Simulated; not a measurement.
# 1T-GeS2 bilayer (AB) in a perpendicular field

What dipole does a perpendicular field induce in the 1T-GeS2 bilayer (AB), and does the gap follow? A positive field points along +c.

Program: an electronic-structure code. Level of theory: plane-wave DFT, PBE-D3(BJ), built-in PAW, in the first sound run; inputs show where later runs differ. Results are calculated unless marked as measured.

**1. The starting structure**

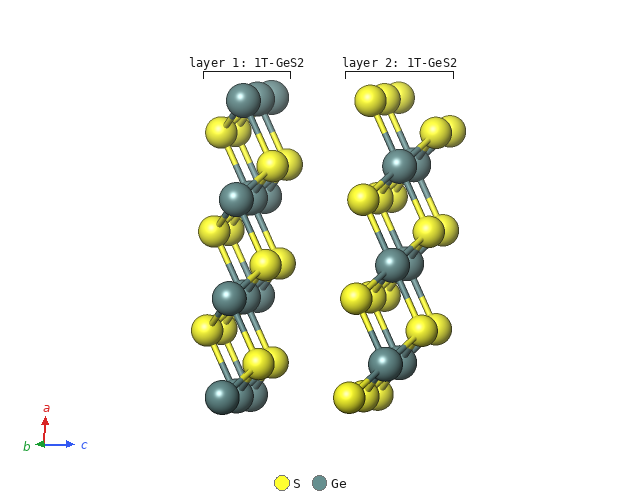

The cell as given, from the side, with the c axis across the page (sulfur yellow, germanium teal). 3×2×1 cells are drawn. Bonds to atoms that aren't drawn are left out. Some periodic images of atoms are drawn too.

The cell holds 6 atoms: 4 S and 2 Ge. Cell: a = 3.450 Å, b = 3.450 Å, c = 44.178 Å, α = 90.0°, β = 90.0°, γ = 120.0°. Regions: layer 1: 1T-GeS2, 3 atoms (2 S and 1 Ge); layer 2: 1T-GeS2, 3 atoms (2 S and 1 Ge). Vacuum lies along c.

**2. Relaxation**

The starting cell is a guess, so the in-plane lattice and the atoms are relaxed first, with the slab cut off from its images along the normal.

input.yaml reads:

```yaml
crystal:
  lattice:
    - [3.45, 0.0, 0.0]
    - [-1.725, 2.9877876431, 0.0]
    - [0.0, 0.0, 44.1777087641]
  atoms:
    - { symbol: S, position: [0.6666666667, 0.3333333333, 0.4255539847] }
    - { symbol: Ge, position: [0.0, 0.0, 0.4458001047] }
    - { symbol: S, position: [0.3333333333, 0.6666666667, 0.4660462246] }
    - { symbol: S, position: [0.0, 0.0, 0.5339537754] }
    - { symbol: Ge, position: [0.3333333333, 0.6666666667, 0.5541998953] }
    - { symbol: S, position: [0.6666666667, 0.3333333333, 0.5744460153] }
  periodic: [true, true, false]
kpoints:
  mp_grid: { grid: [12, 12, 1] }
hamiltonian:
  xc: pbe
  dispersion: d3bj
scf:
  occupations: { method: fermi_dirac, width: 0.05 }
  convergence: { dr2_threshold: 1.0e-09 }
relax:
  f_tol: 0.004
  max_steps: 90
  cell: {}
output:
  write_potential: true
  write_density: true
  volumetric_format: npy
```

Run with:

```bash
$ dft run input.yaml --threads 4 --pin off --max-ram 6144MiB --backend cpu --events-out ev --progress --plain --runs-dir out
```

Numbers of over 12 decimals in the logs are rounded to 6 here.

What it wrote:

```text
Warning: relax.cell: scf.convergence.dr2_threshold = 1e-9 eV is looser than the 2.183243817e-10 eV advised for a relaxation that steers and ends on the stress (1e-10 eV for each atom of the cell: 6, times the square of relax.cell.stress_2d_tol = 0.05 N/m over 16.6 Å (the atoms' height at the walk's start and 5 Å past either face), 3.016e-2 GPa, over a crystal's default 0.05). What an SCF threshold leaves in a stress goes as its square root, and in the free energy as the threshold itself, and one threshold admits the most on a small cell: [figures from the program's tests cut] Set scf.convergence.dr2_threshold to 2.183243817e-10 eV or tighter. [rest of the remark cut]
Engine: dft, x86_64-unknown-linux-gnu
Pseudopotentials: kind: paw
Pseudopotential: S, paw, valence charge 6, recommended cutoff 420 eV (normal), S.paw
Pseudopotential: Ge, paw, valence charge 14, recommended cutoff 420 eV (normal), Ge.paw
Functional definition: PBE
  parameter kappa = 0.804
  parameter beta = 0.066725
  exchange = pbe_x(kappa = kappa, mu = beta*pi^2/3)
  correlation = pbe_c(beta = beta)
Crystal: 6 atoms, lattice volume = 455.378 Å³
Basis set: ecut = 420 eV, 8847 PW (Γ), exchange–correlation on 48×48×600 points (8 copies of the dense FFT grid, shifted against one another)
Bands: 32, of which v1, the nominal top of the filled ones, is band 26 counted from 1 (25 counted from 0)
Symmetry: 12 space group operations
Space group: P-3m1 (ITA 164), of the structure as read, at distance tolerance 7.7e-5 Å
k-points: 19 of 144
Non-local potential: S, projectors of the file, l = 0: 2, l = 1: 2, l = 2: 2
Non-local potential: Ge, projectors of the file, l = 0: 2, l = 1: 2, l = 2: 3, l = 3: 1
PAW form: soft (Blöchl's): semilocal exchange-correlation on the pseudo side does not see the compensation charge
PAW one-centre angular grid: S, 110 points (default); XC on 64 Gauss nodes
PAW one-centre angular grid: Ge, 590 points (default); XC on 64 Gauss nodes
Initial density: superposition of atomic densities (neutral atoms: chi_scale 0, normalization atom), corrected by the library's trained network
Initial wavefunctions: pseudopotential atomic-orbital guess
Functional: x = pbe(κ = 0.804, μ = 0.219515), c = pbe(β = 0.066725)
SCF iter   1: F=—  HF=-12194.658857 eV  |F-HF|=—  |Δ(HF+E_count)|=         —  Δρ=2.59e-3  dr2=5.55e-2  ethr=1.77e-3  ⟨swp⟩=15.2  Hψ=4954  notcnv=0
preconditioner: auto → Resta (q_TF=auto, 1.900 Å⁻¹)  ε∞=1.5  [insulator: Δε(μ)=0.956 eV  Ē_g=18.052 eV  σ=0.050 eV  W_gap=1.00  n_scr=26 (ndim 8)  ℏωp=12.5 eV  f_vac=0.764  D(μ)=0.00/eV (n_scr^D=0)  ε∞_Penn≈1.5  vacuum switching on, ρ_ref=2.4e-2 e/Å³]
SCF iter   2: F=—  HF=-12194.653135 eV  |F-HF|=—  |Δ(HF+E_count)|=   5.72e-3  Δρ=1.53e-3  dr2=6.23e-2  ethr=1.07e-4  ⟨swp⟩=4.8  Hψ=1718  notcnv=0  defer=21
SCF iter   3: F=—  HF=-12194.644885 eV  |F-HF|=—  |Δ(HF+E_count)|=   8.25e-3  Δρ=7.42e-4  dr2=6.20e-3  ethr=1.07e-4  ⟨swp⟩=4.1  Hψ=1041  notcnv=0  defer=21
SCF iter   4: F=—  HF=-12194.645112 eV  |F-HF|=—  |Δ(HF+E_count)|=   2.27e-4  Δρ=2.63e-4  dr2=3.16e-4  ethr=1.19e-5  ⟨swp⟩=3.0  Hψ=1060  notcnv=0  defer=21
SCF iter   5: F=—  HF=-12194.645467 eV  |F-HF|=—  |Δ(HF+E_count)|=   3.55e-4  Δρ=6.61e-5  dr2=1.17e-5  ethr=6.07e-7  ⟨swp⟩=3.6  Hψ=1418  notcnv=0  defer=21
SCF iter   6: F=—  HF=-12194.645354 eV  |F-HF|=—  |Δ(HF+E_count)|=   1.12e-4  Δρ=3.12e-5  dr2=3.02e-6  ethr=2.26e-8  ⟨swp⟩=2.9  Hψ=1299  notcnv=0  defer=21
SCF iter   7: F=—  HF=-12194.645233 eV  |F-HF|=—  |Δ(HF+E_count)|=   1.21e-4  Δρ=4.62e-6  dr2=7.53e-8  ethr=5.81e-9  ⟨swp⟩=2.8  Hψ=1323  notcnv=0  defer=21
SCF iter   8: F=—  HF=-12194.645233 eV  |F-HF|=—  |Δ(HF+E_count)|=   3.09e-8  Δρ=1.03e-6  dr2=4.69e-9  ethr=1.45e-10  ⟨swp⟩=3.5  Hψ=1528  notcnv=0  defer=21
SCF iter   9: F=—  HF=-12194.645233 eV  |F-HF|=—  |Δ(HF+E_count)|=   2.35e-8  Δρ=4.71e-7  dr2=1.27e-9  ethr=1.92e-12  ⟨swp⟩=13.6  Hψ=5425  notcnv=0
SCF iter  10: F=-12194.645233 eV  HF=-12194.645233 eV  |F-HF|=7.46e-11  |Δ(HF+E_count)|=  8.40e-10  Δρ=6.90e-8  dr2=2.21e-11  ethr=1.92e-12  ⟨swp⟩=11.0  Hψ=4427  notcnv=0
SCF 1 converged in 10 iterations: F = -12194.645233 eV  dr2 = 2.21e-11
  greatest PAW one-centre occupation: 0.999 electrons in one spin orbital (limit 2), on the Ge atom at site 4 (counted from 0), in its partial waves of l = 2
relax step   1: F+E_penalty+E_count = -12194.64523309 eV  Δ(F+E_penalty+E_count) = +0.000e0 eV  max|allowed force component| = 6.230e0 eV/Å  Δτ_max = 0.0000 Å  P = +46.541 N/m  Ω = 455.378 Å³  fix = [c, alpha, beta]  reactions: c +0.000 N/m  (10 SCF iters, accepted)
Crystal: 6 atoms, lattice volume = 468.365 Å³
Basis set: ecut = 420 eV, 9093 PW (Γ), exchange–correlation on 48×48×600 points (8 copies of the dense FFT grid, shifted against one another)
Initial density: handed on by an earlier stage of this run
Initial wavefunctions: those handed on with the density
iter 1 solved again at ethr=6.80e-4 eV; its pass at ethr=3.10e-3 eV (dr2=3.54e-1 eV) is discarded
SCF iter   1: F=—  HF=-12199.005220 eV  |F-HF|=—  |Δ(HF+E_count)|=         —  Δρ=7.17e-3  dr2=3.53e-1  ethr=6.80e-4  ⟨swp⟩=2.1  Hψ=4822  notcnv=0
preconditioner: auto → Resta (q_TF=auto, 1.891 Å⁻¹)  ε∞=1.5  [insulator: Δε(μ)=0.720 eV  Ē_g=17.477 eV  σ=0.050 eV  W_gap=1.00  n_scr=26 (ndim 8)  ℏωp=12.4 eV  f_vac=0.757  D(μ)=0.00/eV (n_scr^D=0)  ε∞_Penn≈1.5  vacuum switching on, ρ_ref=2.2e-2 e/Å³]
SCF iter   2: F=—  HF=-12198.931053 eV  |F-HF|=—  |Δ(HF+E_count)|=   7.42e-2  Δρ=3.18e-3  dr2=4.20e-2  ethr=6.79e-4  ⟨swp⟩=4.0  Hψ=1144  notcnv=0  defer=1
SCF iter   3: F=—  HF=-12198.931772 eV  |F-HF|=—  |Δ(HF+E_count)|=   7.19e-4  Δρ=1.92e-3  dr2=3.10e-2  ethr=8.08e-5  ⟨swp⟩=4.3  Hψ=1386  notcnv=0
SCF iter   4: F=—  HF=-12198.929338 eV  |F-HF|=—  |Δ(HF+E_count)|=   2.43e-3  Δρ=1.07e-3  dr2=6.78e-3  ethr=5.97e-5  ⟨swp⟩=3.2  Hψ=1036  notcnv=0  defer=6
SCF iter   5: F=—  HF=-12198.928982 eV  |F-HF|=—  |Δ(HF+E_count)|=   3.56e-4  Δρ=5.89e-4  dr2=1.93e-3  ethr=1.30e-5  ⟨swp⟩=2.4  Hψ=836  notcnv=0  defer=6
SCF iter   6: F=—  HF=-12198.928851 eV  |F-HF|=—  |Δ(HF+E_count)|=   1.31e-4  Δρ=1.80e-4  dr2=1.62e-4  ethr=3.71e-6  ⟨swp⟩=2.6  Hψ=892  notcnv=0  defer=6
SCF iter   7: F=—  HF=-12198.928844 eV  |F-HF|=—  |Δ(HF+E_count)|=   7.62e-6  Δρ=3.42e-5  dr2=8.54e-6  ethr=3.11e-7  ⟨swp⟩=2.9  Hψ=1199  notcnv=0  defer=6
SCF iter   8: F=—  HF=-12198.928704 eV  |F-HF|=—  |Δ(HF+E_count)|=   1.39e-4  Δρ=6.27e-6  dr2=2.45e-7  ethr=1.64e-8  ⟨swp⟩=3.1  Hψ=1356  notcnv=0  defer=6
SCF iter   9: F=—  HF=-12198.928591 eV  |F-HF|=—  |Δ(HF+E_count)|=   1.13e-4  Δρ=1.53e-6  dr2=1.46e-8  ethr=4.71e-10  ⟨swp⟩=3.3  Hψ=1467  notcnv=0  defer=6
[...]
SCF iter   5: F=—  HF=-12200.401936 eV  |F-HF|=—  |Δ(HF+E_count)|=   3.37e-4  Δρ=7.61e-5  dr2=8.85e-5  ethr=2.22e-6  ⟨swp⟩=3.1  Hψ=1087  notcnv=0  defer=11
SCF iter   6: F=—  HF=-12200.401857 eV  |F-HF|=—  |Δ(HF+E_count)|=   7.90e-5  Δρ=2.04e-5  dr2=1.97e-6  ethr=1.70e-7  ⟨swp⟩=3.1  Hψ=1048  notcnv=0  defer=11
SCF iter   7: F=—  HF=-12200.401749 eV  |F-HF|=—  |Δ(HF+E_count)|=   1.08e-4  Δρ=5.57e-6  dr2=8.31e-8  ethr=3.79e-9  ⟨swp⟩=3.0  Hψ=1289  notcnv=0  defer=11
SCF iter   8: F=—  HF=-12200.401749 eV  |F-HF|=—  |Δ(HF+E_count)|=   1.20e-7  Δρ=1.56e-6  dr2=6.20e-9  ethr=1.60e-10  ⟨swp⟩=2.9  Hψ=1290  notcnv=0  defer=11
SCF iter   9: F=-12200.401749 eV  HF=-12200.401749 eV  |F-HF|=4.86e-10  |Δ(HF+E_count)|=   2.06e-8  Δρ=2.55e-7  dr2=4.80e-10  ethr=1.92e-12  ⟨swp⟩=12.0  Hψ=5226  notcnv=0
SCF 3 converged in 9 iterations: F = -12200.401749 eV  dr2 = 4.80e-10
relax step   3: F+E_penalty+E_count = -12200.40174936 eV  Δ(F+E_penalty+E_count) = -1.473e0 eV  max|allowed force component| = 1.325e0 eV/Å  Δτ_max = 0.1944 Å  P = +2.713 N/m  Ω = 464.478 Å³  energy of the carried Pulay correction = -4.332e-4 eV  fix = [c, alpha, beta]  reactions: c +0.000 N/m  (9 SCF iters, accepted)
[...]
relax step   4: F+E_penalty+E_count = -12200.76004112 eV  Δ(F+E_penalty+E_count) = -3.583e-1 eV  max|allowed force component| = 3.916e-1 eV/Å  Δτ_max = 0.1944 Å  P = -0.379 N/m  Ω = 459.167 Å³  energy of the carried Pulay correction = -1.814e-4 eV  fix = [c, alpha, beta]  reactions: c -0.000 N/m  (10 SCF iters, accepted)
[...]
relax step   5: F+E_penalty+E_count = -12200.92611820 eV  Δ(F+E_penalty+E_count) = -1.661e-1 eV  max|allowed force component| = 1.186e-1 eV/Å  Δτ_max = 0.2000 Å  P = -1.024 N/m  Ω = 454.091 Å³  energy of the carried Pulay correction = +6.198e-5 eV  fix = [c, alpha, beta]  reactions: c -0.000 N/m  (9 SCF iters, accepted)
[...]
relax step   6: F+E_penalty+E_count = -12200.98881510 eV  Δ(F+E_penalty+E_count) = -6.270e-2 eV  max|allowed force component| = 5.220e-2 eV/Å  Δτ_max = 0.1954 Å  P = +0.424 N/m  Ω = 445.335 Å³  energy of the carried Pulay correction = +4.882e-4 eV  fix = [c, alpha, beta]  reactions: c +0.000 N/m  (11 SCF iters, accepted)
[...]
relax step   7: F+E_penalty+E_count = -12200.99392730 eV  Δ(F+E_penalty+E_count) = -5.112e-3 eV  max|allowed force component| = 1.504e-2 eV/Å  Δτ_max = 0.0905 Å  P = -0.042 N/m  Ω = 445.961 Å³  energy of the carried Pulay correction = +4.575e-4 eV  fix = [c, alpha, beta]  reactions: c -0.000 N/m  (10 SCF iters, accepted)
[...]
relax step   8: F+E_penalty+E_count = -12200.99396724 eV  Δ(F+E_penalty+E_count) = -3.994e-5 eV  max|allowed force component| = 1.767e-3 eV/Å  Δτ_max = 0.0042 Å  P = +0.003 N/m  Ω = 445.773 Å³  energy of the carried Pulay correction = +4.667e-4 eV  fix = [c, alpha, beta]  reactions: c +0.000 N/m  (8 SCF iters, accepted)
Initial wavefunctions: pseudopotential atomic-orbital guess (no wavefunctions were taken with the density)
iter 1 solved again at ethr=5.00e-7 eV; its pass at ethr=3.10e-3 eV (dr2=2.60e-4 eV) is discarded
SCF iter   1: F=—  HF=-12200.993990 eV  |F-HF|=—  |Δ(HF+E_count)|=         —  Δρ=5.70e-6  dr2=4.51e-8  ethr=5.00e-7  ⟨swp⟩=5.3  Hψ=6834  notcnv=0
eigensolver tolerance schedule: the retry pair's looser diagonalisation over-reported the residual by 5765.96 of it (diagonalisation noise at 13.20 of the residual, at the tolerance the schedule requests for it); recorded, not acted on — ethr = c·dr2/N_el stays at c = 1.0e-1
SCF iter   2: F=—  HF=-12200.993676 eV  |F-HF|=—  |Δ(HF+E_count)|=   3.14e-4  Δρ=3.48e-6  dr2=1.90e-8  ethr=8.66e-11  ⟨swp⟩=4.6  Hψ=2138  notcnv=0
SCF iter   3: F=—  HF=-12200.993676 eV  |F-HF|=—  |Δ(HF+E_count)|=   2.19e-8  Δρ=1.12e-6  dr2=1.05e-8  ethr=3.66e-11  ⟨swp⟩=2.1  Hψ=1114  notcnv=0
SCF iter   4: F=—  HF=-12200.993676 eV  |F-HF|=—  |Δ(HF+E_count)|=  5.09e-11  Δρ=6.11e-7  dr2=1.01e-8  ethr=2.02e-11  ⟨swp⟩=4.0  Hψ=1378  notcnv=0
SCF iter   5: F=-12200.993676 eV  HF=-12200.993676 eV  |F-HF|=6.49e-10  |Δ(HF+E_count)|=  8.06e-10  Δρ=2.20e-7  dr2=6.14e-10  ethr=1.92e-12  ⟨swp⟩=13.1  Hψ=5152  notcnv=0
SCF 9 converged in 5 iterations: F = -12200.993676 eV  dr2 = 6.14e-10
relax step   9: F+E_penalty+E_count = -12200.99367582 eV  Δ(F+E_penalty+E_count) = +2.914e-4 eV  max|allowed force component| = 1.742e-3 eV/Å  Δτ_max = 0.0000 Å  P = -0.009 N/m  Ω = 445.773 Å³  fix = [c, alpha, beta]  reactions: c -0.000 N/m  stress off target by 8.92e-3 N/m on what of the cell is left free  SCF on the basis re-selected at this cell (its energy is not comparable with the rows above)  (5 SCF iters)
basis re-selected at this cell: Δ(F+E_penalty+E_count) = +2.914e-4 eV, ΔP = -0.012 N/m vs the last step (what re-selecting the basis moved, of the pressure what is left beyond the Pulay correction that the steps carried, after the strain that the cell walked since its last selection, with what the two solves' SCF thresholds leave and, on support functions, any second-order correction that the steps lacked; it is no m [...]
SCF converged after 5 iterations
Free energy (F): -12200.993676 eV
Harris-Foulkes:  -12200.993676 eV  (|F-HF|=6.49e-10)
Internal energy: -12200.993378 eV  (E = F + TS)
E sigma→0 (E₀):  -12200.993527 eV
Entropy (-TS):   -0.000298 eV (-0.050 meV/atom)
Fermi energy:    -6.079284 eV
--- Per-component energies (eV) ---
  E_band       = -994.652439
  E_kinetic    = 649.952273
  E_local      = -186254.225632  (includes V_loc(G=0)·N_el)
  E_nonlocal   = 957.198889
  E_hartree    = 92392.569107
  E_xc         = -538.062895
  E_vxc        = -477.344113  (∫ρ·V_xc dr)
  E_paw        = -6446.890209  (= ΣΔE_a)
  E_vpaw       = -655.370346  (= ΣTr[D̂ρ^β])
  E_aug_tail   = 0.000703  (compensation charges beyond the density's cutoff)
  E_ewald      = 87040.100243
  E_disp       = -1.635857  (pairwise vdW)
  E_smearing   = -0.000298  (= −TS)
  E_closure    = 0.000000  (closes the sum)
  Σ components = -12200.993676   (vs F -12200.993676, Δ=0.00e0)
--- Forces (eV/Å), atoms counted from 1 ---
  atom   1  S      0.00000000    -0.00000000     0.00174157
  atom   2  Ge     0.00000000     0.00000000     0.00019108
  atom   3  S     -0.00000000     0.00000000    -0.00119528
  atom   4  S      0.00000000    -0.00000000     0.00119528
  atom   5  Ge     0.00000000    -0.00000000    -0.00019108
  atom   6  S     -0.00000000     0.00000000    -0.00174157
  max |Σ_I F_I| component: 1.16e-18 eV/Å
--- 2D stress c σ (N/m, compression-positive) ---
       -0.008915      -0.000000       0.000000
       -0.000000      -0.008915       0.000000
        0.000000       0.000000      -0.000000
  P = ½ c Tr σ = -0.0089 N/m
--- Band table (eV; the first three rows and the last of 19) ---
  k-point 0: bands = [... 22 lower, -6.6103, -6.6103, -6.5730, -6.5730, -4.1918, -3.6886, -2.3338, -2.2826, ... 2 higher]
  k-point 1: bands = [... 22 lower, -6.9593, -6.8651, -6.4667, -6.4156, -3.7665, -3.4655, -1.9617, -1.8674, ... 2 higher]
  k-point 2: bands = [... 22 lower, -7.7543, -7.0166, -6.4491, -6.3762, -3.7038, -3.6571, -1.7191, -1.3958, ... 2 higher]
  k-point 18: bands = [... 22 lower, -7.5222, -7.4655, -7.4655, -7.3240, -4.2650, -4.2650, -0.8432, -0.3615, ... 2 higher]
  the weakly bound empty levels are not read free of the cell's end (no_gap_told)
--- Relaxed structure (8 steps of the walk, 8 accepted, 1 SCFs on fresh bases) ---
  F+E_penalty+E_count = -12200.99367582 eV   max|allowed force component| = 1.742e-3 eV/Å   (the final SCF, on the basis selected at the relaxed cell)
  cell:  # Å, volume = 445.7734 Å³
    - [3.413423, 0.0, 0]
    - [-1.706712, 2.956111, 0]
    - [0, 0, 44.1777087641]
  atoms:
    - { symbol: S, position: [0.666667, 0.333333, 0.401394] }
    - { symbol: Ge, position: [0, 0, 0.433022] }
    - { symbol: S, position: [0.333333, 0.666667, 0.464605] }
    - { symbol: S, position: [0, 0, 0.535395] }
    - { symbol: Ge, position: [0.333333, 0.666667, 0.566978] }
    - { symbol: S, position: [0.666667, 0.333333, 0.598606] }
```

Run time: 45 s. Hardware: 4 threads of Intel Xeon Platinum 8488C (Sapphire Rapids), shared host; peak memory 1 GiB; 2.8 min of CPU time.

The steps of the relaxation:

```
step  energy less that of the first step (eV)  largest force component (eV/Å)  volume (Å³)
   1                                   0.0000                          6.2304       455.38
   2                                  -4.2834                          3.3625       468.37
   3                                  -5.7565                          1.3247       464.48
   4                                  -6.1148                          0.3916       459.17
   5                                  -6.2809                          0.1186       454.09
   6                                  -6.3436                          0.0522       445.34
   7                                  -6.3487                          0.0150       445.96
   8                                  -6.3487                          0.0018       445.77
  9*                                  -6.3484                          0.0017       445.77
```

Relaxation steps marked * repeat the geometry before them on a plane-wave basis chosen anew for their cell, so energy and pressure can jump there.

The run keeps the 12 symmetry operations that it works with, so distortions that break them were not tested.

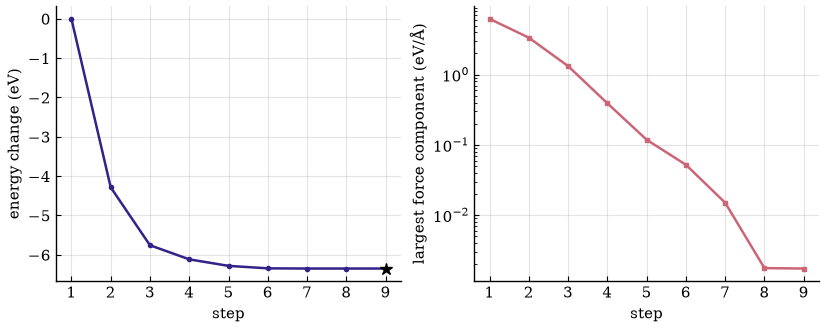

Energy and largest force along the relaxation. Stars mark steps on a basis chosen anew.

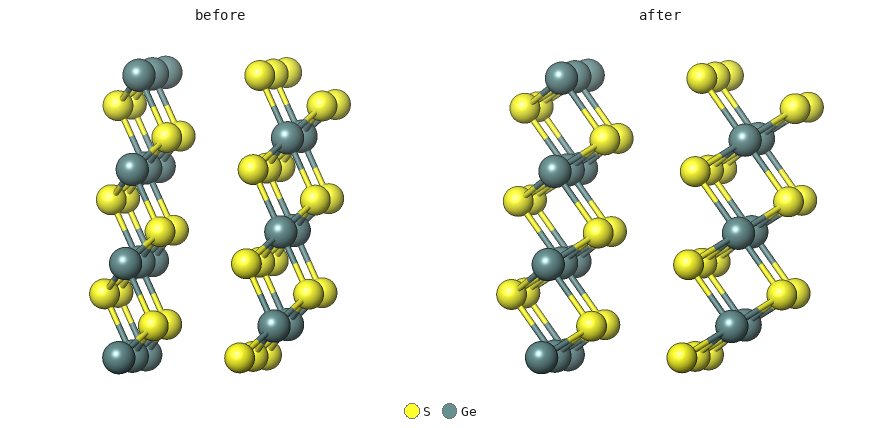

Before and after, at one scale. Bonds to atoms that aren't drawn are left out.

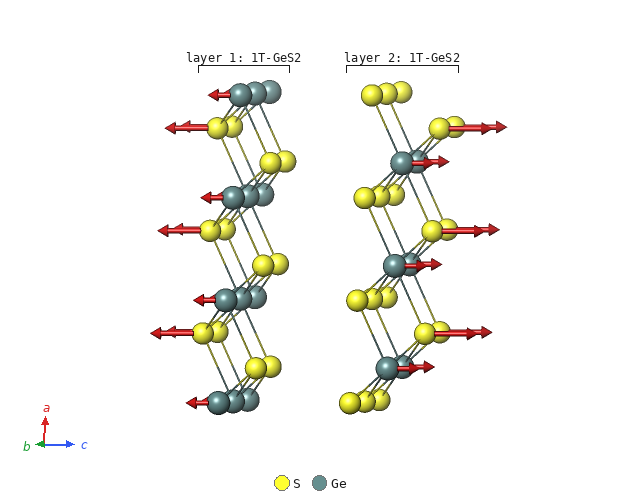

Displacements in the relaxation, exaggerated, measured against the changing cell; the longest in the cell stands for 1.07 Å. Bonds to atoms that aren't drawn are left out. 3×2×1 cells are drawn. Some periodic images of atoms are drawn too.

```
cell as run  before  after  change
      a (Å)   3.450  3.413  -1.1 %
      b (Å)   3.450  3.413  -1.1 %
```

The atoms that moved most (Å, along periodic axes as changes of fractional coordinates times the final cell, across vacuum about the mean position):

```
atom     dx     dy      dz  length
  S1  0.000  0.000  -1.067   1.067
  S6  0.000  0.000   1.067   1.067
 Ge5  0.000  0.000   0.565   0.565
 Ge2  0.000  0.000  -0.565   0.565
  S4  0.000  0.000   0.064   0.064
  S3  0.000  0.000  -0.064   0.064
```

Final coordinates:

```cif
data_structure
_symmetry_space_group_name_H-M 'P 1'
_symmetry_Int_Tables_number 1
_cell_length_a 3.4134
_cell_length_b 3.4134
_cell_length_c 44.1777
_cell_angle_alpha 90.000
_cell_angle_beta 90.000
_cell_angle_gamma 120.000
_cell_volume 445.77
loop_
_atom_site_label
_atom_site_type_symbol
_atom_site_fract_x
_atom_site_fract_y
_atom_site_fract_z
_atom_site_occupancy
S1 S 0.66667 0.33333 0.40139 1
Ge2 Ge 0.00000 0.00000 0.43302 1
S3 S 0.33333 0.66667 0.46460 1
S4 S 0.00000 0.00000 0.53540 1
Ge5 Ge 0.33333 0.66667 0.56698 1
S6 S 0.66667 0.33333 0.59861 1
```

This step gave:

```yaml
energy_at_zero_smearing: -12200.9935 eV
```

The lattice constant a goes from 3.450 to 3.413 Å.

(Part 1 of 3 ends here.)

[Logs are printed without paths, hosts, clocks, repeated set-up lines and the standing remarks that a program may print on its own settings, such as how far it seeks lower states.]

[Hosts, paths, dates, database ids (printed as entryN), source tags and the programs' standing remarks are cut or masked in the printed files.]

[Maps of the electrostatic potential energy from the program leave out the sawtooth potential of an applied field or a dipole correction, so their vacuum need not be flat; planar profiles and work functions include it.]
